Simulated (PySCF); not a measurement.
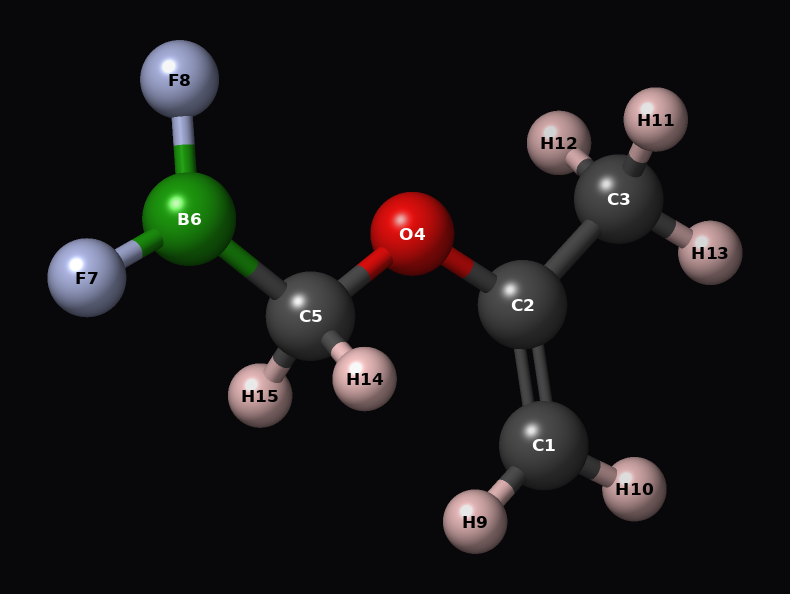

The computed structure is the end point of a GFN2-xTB optimisation. No frequency run is at hand to confirm it as a minimum. Electric field gradients from the ground-state density, B3LYP/pcJ-1 (PySCF 2.14.0), non-relativistic apart from any core potentials.

Give the largest field-gradient component, the quadrupole coupling constant and the asymmetry for 17O at O4 (Q = −25.6 mb), 11B at B6 (Q = 40.59 mb), 2H at H9 (Q = 2.86 mb), 2H at H10 (Q = 2.86 mb).

```csv
atom,V_zz (a.u.),e²qQ/h (MHz),η
O4,1.906,−11.47,0.65
B6,0.346,3.30,0.67
H9,0.335,0.225,0.10
H10,0.335,0.225,0.11
```

The geometry is semi-empirical. Around B such bond lengths and angles can be off by a tenth of an ångström or more and by several degrees, and values that hang on the shape move with them.

The B3LYP/pcJ-1 indirect spin-spin coupling run behind this (15 atoms in its input) took 2.2 min on one thread of Arm Neoverse N1, with a peak memory of 1.1 GiB. The host was shared with other jobs, which can slow a run.
